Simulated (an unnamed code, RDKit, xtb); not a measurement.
# C5H8FNO: which of the isomers drawn lies lowest?

A sample of isomers of C5H8FNO is drawn. Aim: find which of them has the lowest free energy at 298.15 K, then its properties. The sample is small against all isomers, and the most stable one of this formula need not be in it.

Plan: many cheap relaxations first (GFN2-xTB), then density-functional screening, relaxation at B3LYP-D3(BJ)/def2-SVP, vibrations (at GFN2-xTB) and a final energy. The numbers are computed, not measured.

## (1) Drawing up candidates

Isomers were taken from a list of plausible structures; this is a sample, not all of them. That gives 14 candidates.

| label | SMILES | spin |
| --- | --- | --- |
| c044 | C[C@]1(F)CNC(=O)C1 | singlet |
| c109 | O=C1CC[C@H](F)CN1 | singlet |
| c177 | CC(=O)N[C@@H]1C[C@@H]1F | singlet |
| c220 | CO[C@]1(F)CCC1=N | singlet |
| c243 | CO[C@@H]1C[C@H](F)C1=N | singlet |
| c381 | CC/C(F)=C\C(N)=O | singlet |
| c479 | NC(=O)CC/C=C\F | singlet |
| c509 | CO[C@](C)(F)CC#N | singlet |
| c528 | C=C(F)C(=O)NCC | singlet |
| c570 | CC(=O)N/C(C)=C\F | singlet |
| c671 | O=C1NCCC[C@@H]1F | singlet |
| c708 | C=C(F)CN(C)C=O | singlet |
| c850 | CC(=O)[C@H](C=N)CF | singlet |
| c890 | C=C(F)NC(=O)CC | singlet |

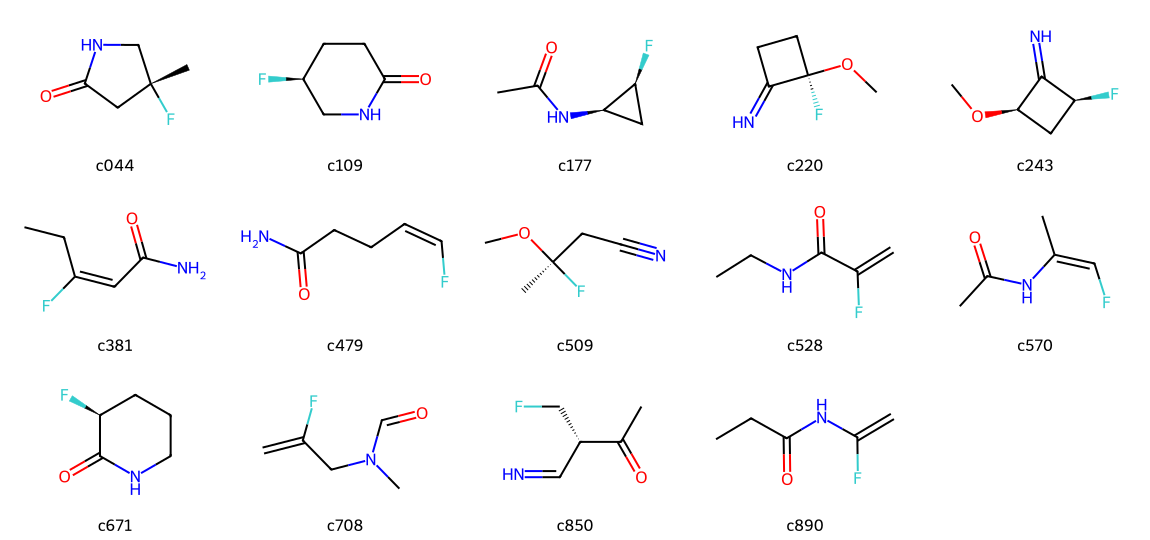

Structural formulas of the candidates.

Candidates are built by distance geometry, with a force field where one applies, in up to four conformers (letters a to d).

## (2) Search with GFN2-xTB

All 38 starts are relaxed the same way. One of them, c570a (taken from a list of plausible isomers, embedded by distance geometry and MMFF94), in full:

Input file start.xyz:

```xyz
16
c570a
C     -3.267497     1.066949     0.581562
C     -2.022893     0.946642    -0.230502
C      0.211758    -0.126067     0.011888
C      0.700042     0.331059    -1.352484
C      1.017589    -0.823395     0.807806
F      0.612718    -1.245263     2.024111
N     -1.055388     0.229378     0.457438
O     -1.861176     1.395478    -1.330529
H     -3.115286     1.153314     1.627538
H     -3.766575     2.046682     0.309416
H     -3.981276     0.287356     0.327135
H     -1.262783    -0.136453     1.359895
H      0.092778    -0.033671    -2.106793
H      1.740390    -0.000121    -1.507015
H      0.708808     1.470382    -1.407533
H      1.999189    -1.158813     0.584280
```

Started as:

```
$ xtb start.xyz --gfn 2 --opt
```

Output, shortened:

```text
* xtb version 6.7.1
[...]
          :  # basis functions                  40          :
[...]
          :  # electrons                        46          :
[...]
          :  Hamiltonian                  GFN2-xTB          :
[...]
          :  net charge                          0          :
          :  unpaired electrons                  0          :
[...]
   *** convergence criteria satisfied after 11 iterations ***
[...]
   *** GEOMETRY OPTIMIZATION CONVERGED AFTER 23 ITERATIONS ***
[...]
   *** convergence criteria satisfied after 3 iterations ***
[...]
         ::                     SUMMARY                     ::
         :::::::::::::::::::::::::::::::::::::::::::::::::::::
         :: total energy             -26.500347995799 Eh    ::
         :: gradient norm              0.000604017368 Eh/a0 ::
         :: HOMO-LUMO gap              3.973987249285 eV    ::
         ::.................................................::
         :: SCC energy               -26.806413447691 Eh    ::
         :: -> isotropic ES            0.047586631903 Eh    ::
         :: -> anisotropic ES          0.002343820144 Eh    ::
         :: -> anisotropic XC          0.004033244763 Eh    ::
         :: -> dispersion             -0.009828802638 Eh    ::
         :: repulsion energy           0.306065451893 Eh    ::
         :: add. restraining           0.000000000000 Eh    ::
         :: total charge              -0.000000000000 e     ::
         :::::::::::::::::::::::::::::::::::::::::::::::::::::
[...]
        23        2.0000           -0.3855885             -10.4924 (HOMO)
        24                         -0.2395471              -6.5184 (LUMO)
[...]
     #   Z          covCN         q      C6AA      α(0)
     1   6          3.758    -0.148    23.405     6.897
     2   6          2.746     0.281    22.236     7.721
     3   6          2.874     0.064    26.554     8.447
     4   6          3.760    -0.120    22.855     6.815
     5   6          2.709     0.066    26.494     8.425
     6   9          0.785    -0.243    11.687     4.038
     7   7          2.702    -0.151    24.271     7.317
     8   8          0.858    -0.407    21.818     6.263
     9   1          0.925     0.060     2.194     2.316
    10   1          0.925     0.074     2.039     2.233
    11   1          0.925     0.060     2.196     2.317
    12   1          0.860     0.191     1.151     1.681
    13   1          0.925     0.082     1.957     2.188
    14   1          0.925     0.051     2.309     2.376
[...]
     #   Z sym  total        # sym  WBO       # sym  WBO       # sym  WBO
 ---------------------------------------------------------------------------
     1   6      3.992 --    10      0.983     2      0.981    11      0.970
                             9      0.969
     2   6      3.949 --     8      1.727     7      1.183     1      0.981
     3   6      3.968 --     5      1.747     7      1.093     4      1.027
     4   6      3.989 --     3      1.027    14      0.983    13      0.964
                            15      0.964
     5   6      3.847 --     3      1.747    16      0.963     6      0.943
     6   9      1.063 --     5      0.943
     7   7      3.500 --     2      1.183     3      1.093    12      0.931
                             8      0.162
     8   8      2.037 --     2      1.727     7      0.162
     9   1      0.996 --     1      0.969
    10   1      0.994 --     1      0.983
[...]
molecular dipole:
                 x           y           z       tot (Debye)
 q only:       -0.006      -0.136       0.202
   full:       -0.038      -0.267       0.461       1.357
molecular quadrupole (traceless):
[...]
          | TOTAL ENERGY              -26.500347995799 Eh   |
          | GRADIENT NORM               0.000604017368 Eh/α |
          | HOMO-LUMO GAP               3.973987249285 eV   |
           -------------------------------------------------
[...]
```

## (3) What the search left

38 of the 38 relaxations converged. 38 distinct structures remain, the lowest 22 here:

| label | start | SMILES after | spin | energy (kcal/mol) |
| --- | --- | --- | --- | --- |
| c044b | drawn | C[C@]1(F)CNC(=O)C1 | singlet | 0.0 |
| c044a | drawn | C[C@]1(F)CNC(=O)C1 | singlet | 0.3 |
| c109a | drawn | O=C1CC[C@H](F)CN1 | singlet | 4.2 |
| c109b | drawn | O=C1CC[C@H](F)CN1 | singlet | 4.6 |
| c671a | drawn | O=C1NCCC[C@@H]1F | singlet | 6.9 |
| c671b | drawn | O=C1NCCC[C@@H]1F | singlet | 9.1 |
| c570a | drawn | CC(=O)N/C(C)=C\F | singlet | 23.0 |
| c890a | drawn | C=C(F)NC(=O)CC | singlet | 25.5 |
| c381a | drawn | CC/C(F)=C\C(N)=O | singlet | 28.1 |
| c177a | drawn | CC(=O)N[C@@H]1C[C@@H]1F | singlet | 28.4 |
| c570b | drawn | CC(=O)N/C(C)=C\F | singlet | 28.7 |
| c381b | drawn | CC/C(F)=C\C(N)=O | singlet | 29.1 |
| c890b | drawn | C=C(F)NC(=O)CC | singlet | 30.3 |
| c528a | drawn | C=C(F)C(=O)NCC | singlet | 30.4 |
| c381c | drawn | CC/C(F)=C\C(N)=O | singlet | 31.9 |
| c708a | drawn | C=C(F)CN(C)C=O | singlet | 32.8 |
| c708d | drawn | C=C(F)CN(C)C=O | singlet | 34.0 |
| c708c | drawn | C=C(F)CN(C)C=O | singlet | 34.1 |
| c708b | drawn | C=C(F)CN(C)C=O | singlet | 34.1 |
| c479c | drawn | NC(=O)CC/C=C\F | singlet | 34.6 |
| c479d | drawn | NC(=O)CC/C=C\F | singlet | 34.7 |
| c479b | drawn | NC(=O)CC/C=C\F | singlet | 34.9 |

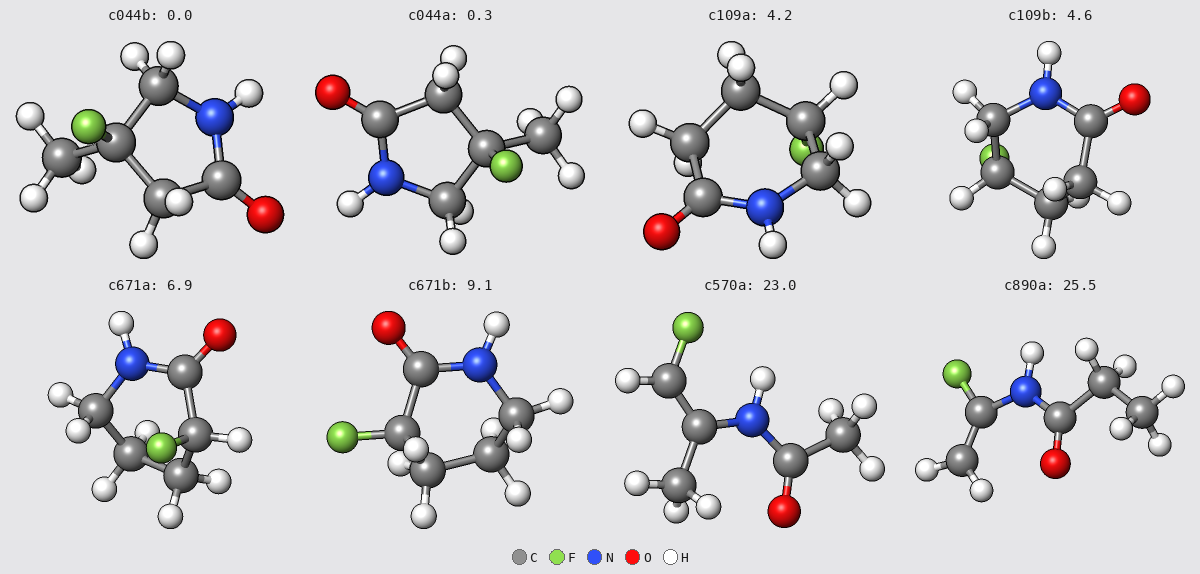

The 8 lowest minima that did not fall apart, with their GFN2-xTB energies in kcal/mol.

## (4) Second filter: single points

A choice of the minima (the low ones first, few conformers of a pattern, up to a cap) and the lowest that fell apart get a single point at r2SCAN-D4/def2-SVP on the tight-binding geometry, and one at HF/STO-3G for comparison. The lowest singlets are also tried as triplets at the same geometry (label ending in t). The first, c044b:

Input file input.yaml:

```yaml
crystal:
  periodic: [false, false, false]
  atoms:
    - {symbol: C, position_ang: [-1.239696, -0.773898, 1.345272]}
    - {symbol: C, position_ang: [-1.237496, 0.554333, 0.605272]}
    - {symbol: C, position_ang: [-1.847902, 0.450505, -0.808978]}
    - {symbol: C, position_ang: [0.473139, 0.775451, -1.094306]}
    - {symbol: C, position_ang: [0.171423, 1.098853, 0.362868]}
    - {symbol: F, position_ang: [-1.980811, 1.461436, 1.348956]}
    - {symbol: "N", position_ang: [-0.693947, 0.407174, -1.667385]}
    - {symbol: O, position_ang: [1.542103, 0.829084, -1.648197]}
    - {symbol: H, position_ang: [-2.260066, -1.127571, 1.475123]}
    - {symbol: H, position_ang: [-0.789239, -0.649789, 2.327128]}
    - {symbol: H, position_ang: [-0.671420, -1.507171, 0.779946]}
    - {symbol: H, position_ang: [-2.468282, 1.334270, -1.006230]}
    - {symbol: H, position_ang: [-2.464163, -0.444475, -0.926034]}
    - {symbol: H, position_ang: [-0.765953, 0.209274, -2.651832]}
    - {symbol: H, position_ang: [0.182225, 2.183659, 0.486416]}
    - {symbol: H, position_ang: [0.921074, 0.671883, 1.025916]}
basis:
  gaussian:
    orbitals: def2-SVP
scf:
  lower_state_search: off
hamiltonian:
  xc: {name: r2SCAN}
  dispersion: d4
```

Started as:

```
$ dft run input.yaml --threads 4 --pin off --max-ram 7830MiB --events-out events.jsonl --progress --plain --runs-dir runs
```

Output, shortened:

```text
Warning: RAYON_NUM_THREADS=4 ignored (pool sized by the plan → 4); use --threads N
Functional definition: r2SCAN
  name "r2SCAN"
[...]
1717 factors; their error is unknown
[...]
mean field -11555.22719143 eV, -424.6467668707 hartree, gradient 5.8e-6 eV, S^2 0.000000; 0 other end points of the search recorded, 0 dependent functions left out
reference -11555.22720120 eV, -424.6467672297 hartree; 31, 31 occupied and 121, 121 virtual orbitals, 1717 factors
Total energy: -11555.32788087 eV, -424.6504671396 hartree
Checks for a lower state left out: stability, starts, cluster_reference, orbital_swaps, neighbouring_geometries, increment
```

Run time: 2.2 s. Hardware: 4 threads of Arm Neoverse V1, shared host; peak memory 0.21 GiB.

Relative energies in kcal/mol, each column from its lowest structure that stays in one piece:

```
 label                   SMILES     spin  GFN2-xTB  HF/STO-3G  r2SCAN-D4/def2-SVP
 c044b       C[C@]1(F)CNC(=O)C1  singlet       0.0        0.0                 0.0
 c044a       C[C@]1(F)CNC(=O)C1  singlet       0.3        0.3                 0.5
 c109a        O=C1CC[C@H](F)CN1  singlet       4.2        4.3                 1.7
 c109b        O=C1CC[C@H](F)CN1  singlet       4.6        5.0                 5.1
 c671a         O=C1NCCC[C@@H]1F  singlet       6.9        7.8                 8.2
 c671b         O=C1NCCC[C@@H]1F  singlet       9.1        7.7                 9.1
 c381a         CC/C(F)=C\C(N)=O  singlet      28.1       41.5                12.5
 c381b         CC/C(F)=C\C(N)=O  singlet      29.1       42.5                13.6
 c890a           C=C(F)NC(=O)CC  singlet      25.5       39.0                17.9
 c570a         CC(=O)N/C(C)=C\F  singlet      23.0       40.8                19.0
 c570b         CC(=O)N/C(C)=C\F  singlet      28.7       42.7                24.0
 c177a  CC(=O)N[C@@H]1C[C@@H]1F  singlet      28.4       46.8                31.7
c109at        O=C1CC[C@H](F)CN1  triplet         –          –               121.7
c044bt       C[C@]1(F)CNC(=O)C1  triplet         –          –               122.1
```

## (5) Refinement at B3LYP-D3(BJ)/def2-SVP

6 candidates are relaxed at B3LYP-D3(BJ)/def2-SVP (chosen among the lowest in one piece, one conformer a pattern). The first, c044b:

Input file input.yaml:

```yaml
crystal:
  periodic: [false, false, false]
  atoms:
    - symbol: C
      position_ang: [-1.239696, -0.773898, 1.345272]
    - symbol: C
      position_ang: [-1.237496, 0.554333, 0.605272]
    - symbol: C
      position_ang: [-1.847902, 0.450505, -0.808978]
    - symbol: C
      position_ang: [0.473139, 0.775451, -1.094306]
    - symbol: C
      position_ang: [0.171423, 1.098853, 0.362868]
    - symbol: F
      position_ang: [-1.980811, 1.461436, 1.348956]
    - symbol: N
      position_ang: [-0.693947, 0.407174, -1.667385]
    - symbol: O
      position_ang: [1.542103, 0.829084, -1.648197]
    - symbol: H
      position_ang: [-2.260066, -1.127571, 1.475123]
    - symbol: H
      position_ang: [-0.789239, -0.649789, 2.327128]
    - symbol: H
      position_ang: [-0.671420, -1.507171, 0.779946]
    - symbol: H
      position_ang: [-2.468282, 1.334270, -1.006230]
    - symbol: H
      position_ang: [-2.464163, -0.444475, -0.926034]
    - symbol: H
      position_ang: [-0.765953, 0.209274, -2.651832]
    - symbol: H
      position_ang: [0.182225, 2.183659, 0.486416]
    - symbol: H
      position_ang: [0.921074, 0.671883, 1.025916]
basis:
  gaussian:
    orbitals: def2-SVP
relax:
  f_tol: 0.006
hamiltonian:
  xc: {name: B3LYP}
  dispersion: d3bj
scf:
  lower_state_search: "off"
```

Started as:

```
$ dft run input.yaml --threads 4 --pin off --max-ram 7830MiB --events-out events.jsonl --progress --plain --runs-dir runs
```

Output, shortened:

```text
Warning: RAYON_NUM_THREADS=4 ignored (pool sized by the plan → 4); use --threads N
[...]
Functional definition: B3LYP
  name "B3LYP"
[...]
1719 factors; integrals over basis functions are off by at most 3.9e-4 eV
[...]
mean field -11561.33148104 eV, -424.8710953764 hartree, gradient 1.9e-6 eV, S^2 0.000000; 0 other end points of the search recorded, 0 dependent functions left out
[...]
reference -11561.33172411 eV, -424.8711043090 hartree; 31, 31 occupied and 121, 121 virtual orbitals, 1719 factors
relax step   1: F+E_penalty+E_count = -11561.98883432 eV  Δ(F+E_penalty+E_count) = +0.000e0 eV  max|allowed force component| = 6.723e-1 eV/Å  Δτ_max = 0.0000 Å  (17 SCF iters, accepted)
[...]
relax step   3: F+E_penalty+E_count = -11562.03070265 eV  Δ(F+E_penalty+E_count) = -5.806e-3 eV  max|allowed force component| = 1.431e-1 eV/Å  Δτ_max = 0.0303 Å  (21 SCF iters, accepted)
[...]
Atom 7 at     1.571479     0.742355    -1.604008 Å, force    -0.000687    -0.001944     0.001872 eV/Å
Atom 8 at    -2.234998    -1.172788     1.451197 Å, force    -0.000253    -0.000164     0.000007 eV/Å
Atom 9 at    -0.722155    -0.711769     2.285383 Å, force     0.000183     0.000143     0.000149 eV/Å
Atom 10 at    -0.652269    -1.516938     0.691255 Å, force     0.000335    -0.000782     0.000044 eV/Å
Atom 11 at    -2.404670     1.438506    -0.992091 Å, force    -0.000356     0.000008     0.000276 eV/Å
Atom 12 at    -2.571781    -0.340362    -0.908121 Å, force    -0.000050    -0.000812     0.000306 eV/Å
Atom 13 at    -0.736344     0.106109    -2.629259 Å, force    -0.000349    -0.001268     0.000721 eV/Å
Atom 14 at     0.095563     2.241971     0.404554 Å, force    -0.000133     0.000476    -0.000359 eV/Å
Atom 15 at     0.920946     0.808947     1.070920 Å, force    -0.000240     0.000035     0.000164 eV/Å
Dipole moment:    -0.554480    -0.255829    -0.003030 e Å
Checks for a lower state left out: stability, starts, cluster_reference, orbital_swaps, neighbouring_geometries, increment
```

Run time: 33 s. Hardware: 4 threads of Arm Neoverse V1, shared host; peak memory 0.42 GiB.

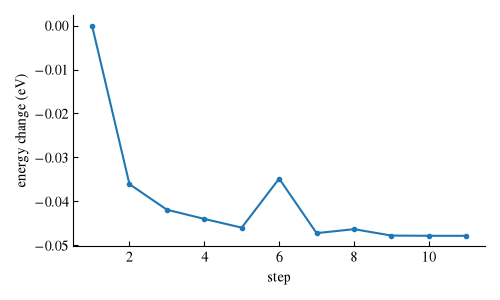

Energy along the run, all evaluated steps.

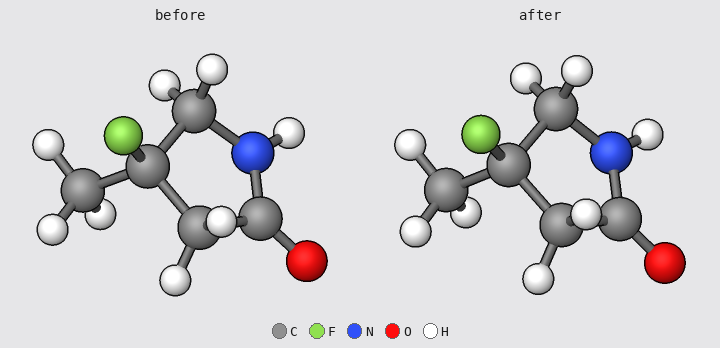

Before and after, at one scale.

After the run. Bond lengths: C1–C2 1.519 Å, C2–C3 1.548 Å, C2–C5 1.532 Å, C4–C5 1.530 Å, C2–F6 1.392 Å, C3–N7 1.448 Å, C4–N7 1.373 Å, C4–O8 1.210 Å, C1–H9 1.100 Å, C1–H10 1.100 Å, C1–H11 1.101 Å, C3–H12 1.106 Å, C3–H13 1.101 Å, N7–H14 1.014 Å, C5–H15 1.102 Å, C5–H16 1.098 Å. Some angles: C1–C2–C3 112.6°, C1–C2–C5 113.1°, C1–C2–F6 108.0°, C3–C2–C5 103.1°, C3–C2–F6 108.9°, C5–C2–F6 111.1°, C2–C3–N7 102.6°, C2–C5–C4 104.7°, C5–C4–N7 106.2°, C5–C4–O8 127.6°.

## (6) The relaxed candidates

```csv
label,spin,r2SCAN-D4/def2-SVP (kcal/mol),"B3LYP-D3(BJ)/def2-SVP, relaxed (kcal/mol)",time
c044b,singlet,0.0,0.0,33 s
c109a,singlet,1.7,1.2,28 s
c671a,singlet,8.2,6.9,36 s
c381a,singlet,12.5,10.7,62 s
c890a,singlet,17.9,15.7,20 s
c570a,singlet,19.0,16.6,17 s
```

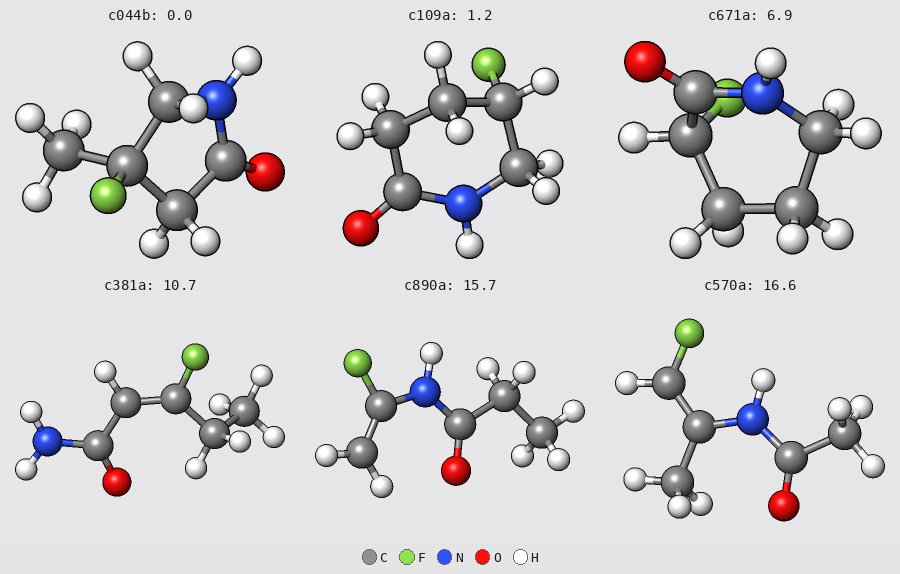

The relaxed structures, with energies at B3LYP-D3(BJ)/def2-SVP in kcal/mol.

## (7) Vibrations and thermal terms

The lowest few in one piece go on as finalists (c890a, c570a drop out). In this search the thermal terms come from GFN2-xTB at its own nearest minimum. The first, c044b:

Input file start.xyz:

```xyz
16
c044b
C     -1.212307    -0.794441     1.304115
C     -1.247071     0.560763     0.619146
C     -1.861987     0.494648    -0.799618
C      0.487117     0.723983    -1.066650
C      0.147495     1.141505     0.365822
F     -2.012314     1.418894     1.403032
N     -0.695715     0.331634    -1.641741
O      1.571479     0.742355    -1.604008
H     -2.234998    -1.172788     1.451197
H     -0.722155    -0.711769     2.285383
H     -0.652269    -1.516938     0.691255
H     -2.404670     1.438506    -0.992091
H     -2.571781    -0.340362    -0.908121
H     -0.736344     0.106109    -2.629259
H      0.095563     2.241971     0.404554
H      0.920946     0.808947     1.070920
```

Started as:

```
$ xtb start.xyz --gfn 2 --ohess tight
```

Output, shortened:

```text
* xtb version 6.7.1
[...]
          :  # basis functions                  40          :
[...]
          :  # electrons                        46          :
[...]
          :  Hamiltonian                  GFN2-xTB          :
[...]
          :  net charge                          0          :
          :  unpaired electrons                  0          :
[...]
   *** convergence criteria satisfied after 11 iterations ***
[...]
   *** GEOMETRY OPTIMIZATION CONVERGED AFTER 16 ITERATIONS ***
[...]
   *** convergence criteria satisfied after 3 iterations ***
[...]
         ::                     SUMMARY                     ::
         :::::::::::::::::::::::::::::::::::::::::::::::::::::
         :: total energy             -26.537045727523 Eh    ::
         :: gradient norm              0.000156118402 Eh/a0 ::
         :: HOMO-LUMO gap              5.217478346145 eV    ::
         ::.................................................::
         :: SCC energy               -26.808862910879 Eh    ::
         :: -> isotropic ES            0.053073306750 Eh    ::
         :: -> anisotropic ES          0.002710359191 Eh    ::
         :: -> anisotropic XC          0.002872600366 Eh    ::
         :: -> dispersion             -0.010576852653 Eh    ::
         :: repulsion energy           0.271817183357 Eh    ::
         :: add. restraining           0.000000000000 Eh    ::
         :: total charge              -0.000000000000 e     ::
         :::::::::::::::::::::::::::::::::::::::::::::::::::::
[...]
        23        2.0000           -0.4051798             -11.0255 (HOMO)
        24                         -0.2134411              -5.8080 (LUMO)
[...]
molecular dipole:
                 x           y           z       tot (Debye)
 q only:       -0.973      -0.706       0.087
   full:       -1.161      -0.756      -0.007       3.520
molecular quadrupole (traceless):
[...]
          | TOTAL ENERGY              -26.537045727523 Eh   |
          | TOTAL ENTHALPY            -26.401551480147 Eh   |
          | TOTAL FREE ENERGY         -26.442315750862 Eh   |
          | GRADIENT NORM               0.000156145038 Eh/α |
[...]
```

## (8) Zero-point energy and free-energy terms

As xtb prints them, at 298.15 K, with its own treatment of low modes:

```csv
label,SMILES,spin,lowest mode (cm⁻¹),zero-point (kcal/mol),G − E (kcal/mol)
c044b,C[C@]1(F)CNC(=O)C1,singlet,59,79.6,59.4
c109a,O=C1CC[C@H](F)CN1,singlet,69,80.5,60.4
c671a,O=C1NCCC[C@@H]1F,singlet,96,80.8,61.0
c381a,CC/C(F)=C\C(N)=O,singlet,39,78.2,56.7
```

[end of part 1 of 2]
